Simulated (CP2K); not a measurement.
# PM6 run of CH3Cl2Si (SMILES [CH2][SiH](Cl)Cl)

What is the vertical doublet–quartet gap of CH3Cl2Si at PM6? 

Program for the calculation: CP2K 2026.2.

7 further runs of the same task are left out: 3 that didn't finish, 4 set aside as unsound or not needed.

### 1 The structure to begin with

CH3Cl2Si: 7 atoms, total charge 0, spin state doublet. SMILES: `[CH2][SiH](Cl)Cl`. The shape is that of a PBE0-D4/def2-TZVP optimisation. This is one conformer, not always the lowest.

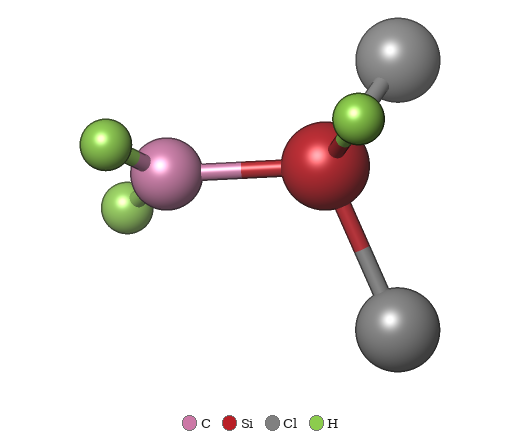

Viewed from a chosen angle; carbon pink, silicon red, chlorine grey, hydrogen green.

### 2 The energy at PM6

The input, molecule.xyz:

```xyz
7

C     -0.692700     0.892600     0.197500
Si     0.466300    -0.499500    -0.003900
Cl     1.593800    -0.235400    -1.694300
Cl    -0.574000    -2.252500    -0.209200
H     -1.447700     1.127200    -0.545500
H     -0.668800     1.540600     1.067500
H      1.384500    -0.641000     1.142000
```

The input, molecule.inp:

```
&GLOBAL
   PROJECT molecule
   RUN_TYPE ENERGY
   PRINT_LEVEL MEDIUM
&END
&FORCE_EVAL
   METHOD QUICKSTEP
   &DFT
      MULTIPLICITY 2
      LSD T
      &QS
         METHOD PM6
         EPS_DEFAULT 1.0E-10
         &SE
            &COULOMB
               CUTOFF [angstrom] 50
               RC_RANGE [angstrom] 0
            &END
            &EXCHANGE
               CUTOFF [angstrom] 50
               RC_RANGE [angstrom] 0
            &END
         &END
      &END
      &POISSON
         PERIODIC NONE
         POISSON_SOLVER ANALYTIC
      &END
      &SCF
         SCF_GUESS ATOMIC
         EPS_SCF 1.0E-06
         MAX_SCF 40
         &OT
            MINIMIZER DIIS
            PRECONDITIONER FULL_ALL
         &END
         &OUTER_SCF
            EPS_SCF 1.0E-06
            MAX_SCF 8
         &END
      &END
      &PRINT
         &MOMENTS
            PERIODIC F
            REFERENCE COM
            MAX_MOMENT 1
         &END
         &MO_CUBES
            NLUMO 1
            NHOMO -1
            WRITE_CUBE F
         &END
         &HIRSHFELD OFF
         &END
      &END
   &END
   &SUBSYS
      &CELL
         ABC 13 13.8 12.8
         PERIODIC NONE
      &END
      &TOPOLOGY
         COORD_FILE_NAME molecule.xyz
         COORD_FILE_FORMAT XYZ
         &CENTER_COORDINATES
         &END
      &END
   &END
&END
```

On the command line:

```sh
$ OMP_NUM_THREADS=1 cp2k.psmp -i molecule.inp > molecule.out 2>&1
```

Log:

```text
CP2K| version string:                                       CP2K version 2026.2
[...]
 GLOBAL| Method name                                                        CP2K
[...]
 GLOBAL| Run type                                                         ENERGY
[...]
                             - Atoms:                                          7
[...]
                             - Spherical basis functions:                     34
[...]
 Number of electrons:                                                         13
[...]
     1 OT DIIS     0.15E+00    0.0     0.14036756       -24.3223136482 -2.43E+01
[...]
     5 OT DIIS     0.15E+00    0.0     0.00000055       -27.4478977001 -1.63E-09
  *** SCF run converged in     5 steps ***
  Core-core repulsion energy [eV]:                           1169.37645167330834
  Core Hamiltonian energy [eV]:                             -1178.91613695158094
  Two-electron integral energy [eV]:                        -1474.71119019183470
  Electronic energy [eV]:                                   -1916.27173204749852
  Total energy [eV]:                                         -746.89528037418995
  Atomic reference energy [eV]:                               744.59251927726132
  Heat of formation [kcal/mol]:                               -53.10293662849477
[...]
 SE_DIPOLE| Moment [Debye]          0.52723554      -1.44208530      -1.18369525
 SE_DIPOLE| Derivative [a.u.]       0.00000000       0.00000000       0.00000000
 *** WARNING in qs_scf_post_se.F:140 :: Printing of MO cube files not ***
 *** implemented for Semi-Empirical method.                           ***
 ENERGY| Total FORCE_EVAL ( QS ) energy [hartree]            -27.447897700147045
[...]
```

Run time: 0.95 s. Hardware: 1 thread of Arm Neoverse V1, shared host.

### 3 The quartet

molecule.xyz is that of step 2.

The input, calc.inp:

```
&GLOBAL
  PROJECT calc
  RUN_TYPE ENERGY
  PRINT_LEVEL MEDIUM
&END GLOBAL

&FORCE_EVAL
  METHOD QS
  &DFT
    MULTIPLICITY 4
    UKS T
    &QS
      METHOD PM6
      EPS_DEFAULT 1.0E-10
      &SE
        &COULOMB
          CUTOFF [angstrom] 50
          RC_RANGE [angstrom] 0
        &END COULOMB
        &EXCHANGE
          CUTOFF [angstrom] 50
          RC_RANGE [angstrom] 0
        &END EXCHANGE
      &END SE
    &END QS
    &POISSON
      PERIODIC NONE
      POISSON_SOLVER ANALYTIC
    &END POISSON
    &SCF
      SCF_GUESS ATOMIC
      EPS_SCF 1.0E-06
      MAX_SCF 40
      &OT
        MINIMIZER DIIS
        PRECONDITIONER FULL_ALL
      &END OT
      &OUTER_SCF
        EPS_SCF 1.0E-06
        MAX_SCF 8
      &END OUTER_SCF
    &END SCF
    &PRINT
      &MOMENTS
        PERIODIC F
        REFERENCE COM
        MAX_MOMENT 1
      &END MOMENTS
      &MO_CUBES
        NLUMO 1
        NHOMO -1
        WRITE_CUBE F
      &END MO_CUBES
      &HIRSHFELD OFF
      &END HIRSHFELD
    &END PRINT
  &END DFT
  &SUBSYS
    &CELL
      ABC 13 13.8 12.8
      PERIODIC NONE
    &END CELL
    &TOPOLOGY
      COORD_FILE_NAME molecule.xyz
      COORD_FILE_FORMAT XYZ
      &CENTER_COORDINATES
      &END CENTER_COORDINATES
    &END TOPOLOGY
  &END SUBSYS
&END FORCE_EVAL
```

On the command line:

```sh
$ OMP_NUM_THREADS=1 cp2k.psmp calc.inp > calc.out
```

Log:

```text
CP2K| version string:                                       CP2K version 2026.2
[...]
 GLOBAL| Method name                                                        CP2K
[...]
 GLOBAL| Run type                                                         ENERGY
[...]
                             - Atoms:                                          7
[...]
                             - Spherical basis functions:                     34
[...]
 Number of electrons:                                                         14
[...]
     1 OT DIIS     0.15E+00    0.0     0.13391736       -24.2966812820 -2.43E+01
[...]
    28 OT DIIS     0.15E+00    0.0     0.00000096       -27.2708602720 -2.24E-09
  *** SCF run converged in    28 steps ***
  Core-core repulsion energy [eV]:                           1169.37645167330834
  Core Hamiltonian energy [eV]:                             -1160.07499081840547
  Two-electron integral energy [eV]:                        -1502.75861562820501
  Electronic energy [eV]:                                   -1911.45429863250797
  Total energy [eV]:                                         -742.07784695919975
  Atomic reference energy [eV]:                               744.59251927726132
  Heat of formation [kcal/mol]:                                57.98972586672741
[...]
 SE_DIPOLE| Moment [Debye]         -1.52658845      -2.51484879       0.78950796
 SE_DIPOLE| Derivative [a.u.]       0.00000000       0.00000000       0.00000000
 *** WARNING in qs_scf_post_se.F:140 :: Printing of MO cube files not ***
 *** implemented for Semi-Empirical method.                           ***
 ENERGY| Total FORCE_EVAL ( QS ) energy [hartree]            -27.270860271974147
[...]
```

It took 1.3 s on 1 thread of Arm Neoverse V1, shared host.

### 4 What came out

Level: PM6.

```
                                        quantity           value
                           doublet: total energy    -27.44790 Eh
                          doublet: dipole moment          1.94 D
                      doublet: heat of formation  -53.1 kcal/mol
                           quartet: total energy    -27.27086 Eh
                          quartet: dipole moment          3.05 D
                      quartet: heat of formation   58.0 kcal/mol
vertical energy of the quartet above the doublet        4.817 eV
```

What this shows: At this shape the quartet lies 4.82 eV (111 kcal/mol) above the doublet.
